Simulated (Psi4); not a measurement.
**Run report: SiH4, geometry relaxation (part 1 of 4)**

SiH4, computed with PBE/def2-SVP, RKS, dispersion D4 (Psi4 1.11).

The geometry comes from this level: GFN2-xTB, rattled.

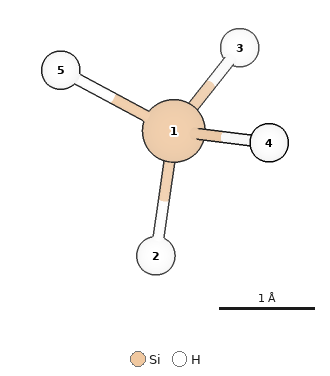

Figure 1. The input geometry (ball-and-stick view, seen at a tilt; atoms are numbered from 1 in the order of the input). Bond lengths as drawn: H–Si 1.41 to 1.55 Å.

Summary

- outcome: converged
- total energy: −291.618199 hartree
- dispersion energy: −0.001557 hartree
- basis functions: 38
- HOMO: −8.43 eV
- LUMO: 0.54 eV
- dipole moment: 0.02 D
- hardware: 2 threads of Intel Xeon @ 2.50GHz (Skylake/Cascade Lake), 189 GiB of memory available, shared host
- wall time: 26 s (CPU time 46 s)
- peak memory: 0.36 GiB

The input (calc.py)
```python
import psi4

psi4.set_memory('3300 MB')
psi4.set_num_threads(2)
psi4.core.set_output_file('h4si.out', False)

molecule = psi4.geometry("""
0 1
Si     0.051778     0.011669     0.011888
H      0.960821    -0.733505     0.870870
H     -1.298358     0.035185     0.661286
H     -0.161712    -0.785165    -1.297250
H      0.443965     1.340090    -0.247590
units angstrom
symmetry c1
""")

psi4.set_options({
    'basis': 'def2-SVP',
    'scf_type': 'df',
    'geom_maxiter': 60,
    'max_force_g_convergence': 0.0005,
})

e_tot, wfn = psi4.optimize("pbe-d4", return_wfn=True)
print(f'pbe-d4 energy: {e_tot:.10f} Eh')
print(molecule.to_string(dtype='xyz', units='Angstrom'))
for k, v in sorted(psi4.core.scalar_variables().items()):
    print(f'{k:45s} {v:18.10f}')
```

Launch command:
```bash
python calc.py
```

Output
```
gradient() will perform analytic gradient computation.

   => Loading Basis Set <=

    Name: DEF2-SVP
    Role: ORBITAL
    Keyword: BASIS

   => PBE-D4(BJ,EEQ)ATM: Empirical Dispersion <=

        a1 =       0.385750
        a2 =       4.806885
       alp =      16.000000
        s6 =       1.000000
        s8 =       0.959481
        s9 =       1.000000
        ga =       3.000000
        gc =       2.000000
        wf =       6.000000

         ---------------------------------------------------------
                                   SCF
                              RKS Reference
                        2 Threads,   3147 MiB Core
         ---------------------------------------------------------

  ==> Geometry <==

    Molecular point group: c1
    Full point group: C1

    Geometry (in Angstrom), charge = 0, multiplicity = 1:

       Center              X                  Y                   Z               Mass
    ------------   -----------------  -----------------  -----------------  -----------------
         SI           0.008261915286     0.005984658685     0.001896617057    27.976926534650
         H            0.917304915286    -0.739189341315     0.860878617057     1.007825032230
         H           -1.341874084714     0.029500658685     0.651294617057     1.007825032230
         H           -0.205228084714    -0.790849341315    -1.307241382943     1.007825032230
         H            0.400448915286     1.334405658685    -0.257581382943     1.007825032230

  Running in c1 symmetry.

  Rotational constants: A =      2.92957  B =      2.87732  C =      2.80654 [cm^-1]
  Rotational constants: A =  87826.37710  B =  86259.95334  C =  84137.93528 [MHz]
  Nuclear repulsion =   21.395442037737531

  Charge       = 0
  Multiplicity = 1
  Electrons    = 18
  Nalpha       = 9
  Nbeta        = 9

  ==> Algorithm <==

  SCF Algorithm Type is DF.
  DIIS enabled.
  MOM disabled.
  Fractional occupation disabled.
  Guess Type is SAD.
  Energy threshold   = 1.00e-08
  Density threshold  = 1.00e-08
  Integral threshold = 1.00e-12

  ==> Primary Basis <==

  Basis Set: DEF2-SVP
    Blend: DEF2-SVP
    Number of shells: 20
    Number of basis functions: 38
    Number of Cartesian functions: 39
    Spherical Harmonics?: true
    Max angular momentum: 2

  ==> DFT Potential <==

   => LibXC <=

    Version 7.1.2

   => Composite Functional: PBE-D4BJEEQATM <=

    PBE GGA Exchange-Correlation Functional

    Deriv               =              1
    GGA                 =           TRUE
    Meta                =          FALSE

    Exchange Hybrid     =          FALSE
    MP2 Hybrid          =          FALSE

   => Exchange Functionals <=

    1.0000     XC_GGA_X_PBE

   => Correlation Functionals <=

    1.0000     XC_GGA_C_PBE

   => LibXC Density Thresholds  <==

    XC_GGA_C_PBE:  1.00E-12
    XC_GGA_X_PBE:  1.00E-15

   => Molecular Quadrature <=

    Radial Scheme          =       TREUTLER
    Pruning Scheme         =           NONE
    Nuclear Scheme         =       TREUTLER

    Blocking Scheme        =         OCTREE
    BS radius alpha        =              1
    Pruning alpha          =              1
    Radial Points          =             75
    Spherical Points       =            302
    Total Points           =         109189
    Total Blocks           =            873
    Max Points             =            256
    Max Functions          =             38
    Weights Tolerance      =       1.00E-15

   => Loading Basis Set <=

    Name: (DEF2-SVP AUX)
    Role: JKFIT
    Keyword: DF_BASIS_SCF

  ==> Integral Setup <==

  DFHelper Memory: AOs need 0.003 GiB; user supplied 2.190 GiB.
  SCF_SUBTYPE=INCORE selected. In-core MEM_DF algorithm will be used.
  Using in-core AOs.

  ==> MemDFJK: Density-Fitted J/K Matrices <==

    J tasked:                   Yes
    K tasked:                    No
    wK tasked:                   No
    Memory [MiB]:              2242
    Algorithm:                 Core
    Schwarz Cutoff:           1E-12
    Mask sparsity (%):       0.0000
    Fitting Condition:        1E-10

   => Auxiliary Basis Set <=

  Basis Set: (DEF2-SVP AUX)
    Blend: DEF2-UNIVERSAL-JKFIT
    Number of shells: 62
    Number of basis functions: 200
    Number of Cartesian functions: 235
    Spherical Harmonics?: true
    Max angular momentum: 4

  Cached 100.0% of DFT collocation blocks in 0.115 [GiB].

  Minimum eigenvalue in the overlap matrix is 1.1659078775E-02.
  Reciprocal condition number of the overlap matrix is 2.7723316559E-03.
    Using symmetric orthogonalization.

  ==> Pre-Iterations <==

  SCF Guess: Superposition of Atomic Densities via on-the-fly atomic UHF (no occupation information).

   -------------------------
    Irrep   Nso     Nmo
   -------------------------
     A         38      38
   -------------------------
    Total      38      38
   -------------------------

  ==> Iterations <==

                           Total Energy        Delta E     RMS |[F,P]|

   @DF-RKS iter SAD:  -291.30466889058187   -2.91305e+02   0.00000e+00
   @DF-RKS iter   1:  -291.56502955637689   -2.60361e-01   5.96994e-03 ADIIS/DIIS
   @DF-RKS iter   2:  -291.58871517708741   -2.36856e-02   4.59212e-03 ADIIS/DIIS
   @DF-RKS iter   3:  -291.61259798586070   -2.38828e-02   5.59028e-04 ADIIS/DIIS
   @DF-RKS iter   4:  -291.61296699094640   -3.69005e-04   4.94799e-05 DIIS
   @DF-RKS iter   5:  -291.61297033448238   -3.34354e-06   1.13567e-05 DIIS
   @DF-RKS iter   6:  -291.61297052310431   -1.88622e-07   9.18701e-07 DIIS
   @DF-RKS iter   7:  -291.61297052418308   -1.07877e-09   2.14891e-07 DIIS
   @DF-RKS iter   8:  -291.61297052423987   -5.67866e-11   5.55452e-08 DIIS
   @DF-RKS iter   9:  -291.61297052424442   -4.54747e-12   6.00806e-09 DIIS
  Energy and wave function converged.

  ==> Post-Iterations <==

   Electrons on quadrature grid:
      Ntotal   =   17.9999990776 ; deviation = -9.224e-07

    Orbital Energies [Eh]
    ---------------------

    Doubly Occupied:

       1A    -65.393739     2A     -5.053630     3A     -3.467728
       4A     -3.467508     5A     -3.467274     6A     -0.495003
       7A     -0.324718     8A     -0.310482     9A     -0.299998

    Virtual:

      10A      0.011994    11A      0.021396    12A      0.035537
      13A      0.067770    14A      0.210612    15A      0.273893
      16A      0.286531    17A      0.291497    18A      0.369566
      19A      0.371133    20A      0.475875    21A      0.482313
      22A      0.494974    23A      0.581967    24A      0.812665
      25A      0.851067    26A      0.878808    27A      1.302028
      28A      1.307756    29A      1.317000    30A      1.548103
      31A      1.579951    32A      1.603482    33A      1.702238
      34A      1.713761    35A      1.875375    36A      2.072005
      37A      2.125749    38A      2.177419

    Final Occupation by Irrep:
              A
    DOCC [     9 ]
    NA   [     9 ]
    NB   [     9 ]

  @DF-RKS Final Energy:  -291.61297052424442

   => Energetics <=

    Nuclear Repulsion Energy =             21.3954420377375314
    One-Electron Energy =                -445.7216742485738905
    Two-Electron Energy =                 154.9015911559272922
    DFT Exchange-Correlation Energy =     -22.1867714035197174
    Empirical Dispersion Energy =          -0.0015580658156461
    VV10 Nonlocal Energy =                  0.0000000000000000
    Total Energy =                       -291.6129705242444174

Computation Completed

Properties will be evaluated at   0.000000,   0.000000,   0.000000 [a0]

Properties computed using the SCF density matrix

 Multipole Moments:

 ------------------------------------------------------------------------------------
     Multipole            Electronic (a.u.)      Nuclear  (a.u.)        Total (a.u.)
 ------------------------------------------------------------------------------------

 L = 1.  Multiply by 2.5417464519 to convert [e a0] to [Debye]
 Dipole X            :          0.3156305           -0.2148269            0.1008036
 Dipole Y            :          0.2325989           -0.1556135            0.0769854
 Dipole Z            :          0.0793394           -0.0493160            0.0300234
 Magnitude           :                                                    0.1303438

 ------------------------------------------------------------------------------------

	total time  =          6 seconds =       0.10 minutes

         ------------------------------------------------------------
                                   SCF GRAD
         ------------------------------------------------------------

  ==> Geometry <==

    Molecular point group: c1
    Full point group: C1

    Geometry (in Angstrom), charge = 0, multiplicity = 1:

       Center              X                  Y                   Z               Mass
    ------------   -----------------  -----------------  -----------------  -----------------
         SI           0.008261915286     0.005984658685     0.001896617057    27.976926534650
         H            0.917304915286    -0.739189341315     0.860878617057     1.007825032230
         H           -1.341874084714     0.029500658685     0.651294617057     1.007825032230
         H           -0.205228084714    -0.790849341315    -1.307241382943     1.007825032230
         H            0.400448915286     1.334405658685    -0.257581382943     1.007825032230

  Nuclear repulsion =   21.395442037737531

  ==> Basis Set <==

  Basis Set: DEF2-SVP
    Blend: DEF2-SVP
    Number of shells: 20
    Number of basis functions: 38
    Number of Cartesian functions: 39
    Spherical Harmonics?: true
    Max angular momentum: 2

  ==> DFJKGrad: Density-Fitted SCF Gradients <==

    Gradient:                    1
    J tasked:                  Yes
    K tasked:                   No
    wK tasked:                  No
    Integrals threads:           2
    Memory [MiB]:             2360
    Schwarz Cutoff:          1E-12
    Fitting Condition:       1E-10

   => Auxiliary Basis Set <=

  Basis Set: (DEF2-SVP AUX)
    Blend: DEF2-UNIVERSAL-JKFIT
    Number of shells: 62
    Number of basis functions: 200
    Number of Cartesian functions: 235
    Spherical Harmonics?: true
    Max angular momentum: 4

   => Molecular Quadrature <=

    Radial Scheme          =       TREUTLER
    Pruning Scheme         =           NONE
    Nuclear Scheme         =       TREUTLER

    Blocking Scheme        =         OCTREE
    BS radius alpha        =              1
    Pruning alpha          =              1
    Radial Points          =             75
    Spherical Points       =            302
    Total Points           =         109189
    Total Blocks           =            873
    Max Points             =            256
    Max Functions          =             38
    Weights Tolerance      =       1.00E-15

  -Total Gradient:
     Atom            X                  Y                   Z
    ------   -----------------  -----------------  -----------------
       1        0.029822914425     0.037178757300     0.014699137687
       2       -0.012982825978     0.006170898599    -0.009679106012
       3        0.001690164734    -0.001041608980    -0.002820820924
       4       -0.004763970960    -0.007914006088    -0.009262296740
       5       -0.013769021426    -0.034390010714     0.007065148157

	total time  =          1 seconds =       0.02 minutes

    			-----------------------------------------

    			 OPTKING 3.0: for geometry optimizations

    			        with contributions from

    			-----------------------------------------

	                            ===> Fragment 1 <==

	 Z (Atomic Numbers)          Masses                          Geom
	      14.000000            27.976927          0.01561276  0.01130937  0.00358409
	       1.000000             1.007825          1.73345506 -1.39686541  1.62682481
	       1.000000             1.007825         -2.53577451  0.05574817  1.23076845
	       1.000000             1.007825         -0.38782487 -1.49448866 -2.47032819
	       1.000000             1.007825          0.75673878  2.52166124 -0.48675827

	 - Coordinate -           - BOHR/RAD -       - ANG/DEG -
	 R(1,2)           =         2.751154           1.455848
	 R(1,3)           =         2.831525           1.498378
	 R(1,4)           =         2.924112           1.547373
	 R(1,5)           =         2.663000           1.409199
	 B(2,1,3)         =         1.891200         108.357754
	 B(2,1,4)         =         1.898373         108.768744
	 B(2,1,5)         =         2.001350         114.668935
	 B(3,1,4)         =         1.823927         104.503333
	 B(3,1,5)         =         1.892074         108.407834
	 B(4,1,5)         =         1.947713         111.595758
	 O(2,1,3,4)       =         1.023909          58.665652
	 O(2,1,3,5)       =        -0.890275         -51.008996
	 O(2,1,4,5)       =         0.849995          48.701138
	 O(3,1,2,4)       =        -1.062078         -60.852612
	 O(3,1,2,5)       =         0.946785          54.246762
	 O(3,1,4,5)       =        -1.041189         -59.655720
	 O(4,1,2,3)       =         1.057781          60.606366
	 O(4,1,2,5)       =        -0.876799         -50.236909
	 O(4,1,3,5)       =         1.007871          57.746752
	 O(5,1,2,3)       =        -0.889916         -50.988445
	 O(5,1,2,4)       =         0.829763          47.541922
	 O(5,1,3,4)       =        -0.977028         -55.979573
```
